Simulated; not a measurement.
Run report: HBr (charge +1), single-point calculation

HBr, charge +1, multiplicity 2, computed with MP2/6-31G*, UHF.

The geometry was optimised with MP2/6-31G*.

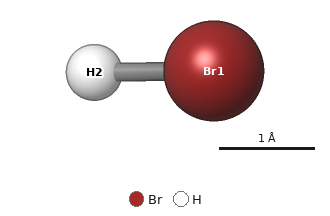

Fig. 1: The input geometry (ball-and-stick view, seen at a tilt; atoms are numbered from 1 in the order of the input). Bond lengths as drawn: Br–H 1.43 Å.

**Results in brief**

- outcome: converged
- total energy: −2572.530287 hartree
- SCF energy: −2572.290830 hartree
- MP2 energy: −2572.530287 hartree
- correlation energy: −0.239458 hartree
- basis functions: 37
- ⟨S²⟩: 0.758
- SCF solution under orbital rotations: stable
- hardware: 1 thread of Arm Neoverse V1, 24 GiB of memory available, shared host
- peak memory: 0.082 GiB

**The input**
```yaml
crystal:
  periodic: [false, false, false]
  atoms:
    - {symbol: Br, position_ang: [-0.606285, 0.219067, -0.306600]}
    - {symbol: H, position_ang: [0.606285, -0.219067, 0.306600]}
basis:
  gaussian:
    orbitals: "6-31G*"
correlation:
  method: mp2
total_charge: 1
magnetization:
  spin_polarized: true
  initial_magnetization: 1
```

Launched with:
```bash
dft run input.yaml --threads 1 --pin off --max-ram 3480MiB --events-out events.jsonl --progress --plain --runs-dir runs
```

**The program's output**
```
Functional definition: HF
  name "HF"
  exchange = exact_x
  correlation = 0
363 factors; integrals over basis functions are off by at most 8.1e-4 eV
mean field evaluation 1: about -69995.1520 eV, gradient 9.5e0 eV
mean field evaluation 2: about -69995.1626 eV, gradient 9.4e0 eV
mean field evaluation 4: about -69995.5913 eV, gradient 9.9e-1 eV
mean field evaluation 8: about -69995.5993 eV, gradient 6.6e-4 eV
mean field evaluation 16: about -69995.5993 eV, gradient 2.3e-3 eV
mean field -69995.59929868 eV, -2572.2908295052 hartree, gradient 2.7e-6 eV, S^2 0.757881; 2 other end points of the search recorded, 0 dependent functions left out
9 core orbitals not correlated: weight in the atoms' cores, before any rotation towards them, 1.000 or more for the frozen orbitals, at most 0.000 for the correlated occupied ones
reference -69995.59929868 eV, -2572.2908295052 hartree; 9, 8 occupied and 19, 20 virtual orbitals, 363 factors
second order -6.51598387 eV of doubles, -0.00000000 eV of singles
Total energy: -70002.11528255 eV, -2572.5302874956 hartree
```

The run behind this (2 atoms in its input) needed 0.44 s of wall time on one thread of Arm Neoverse V1. The machine was shared with other jobs. The program was a development build.
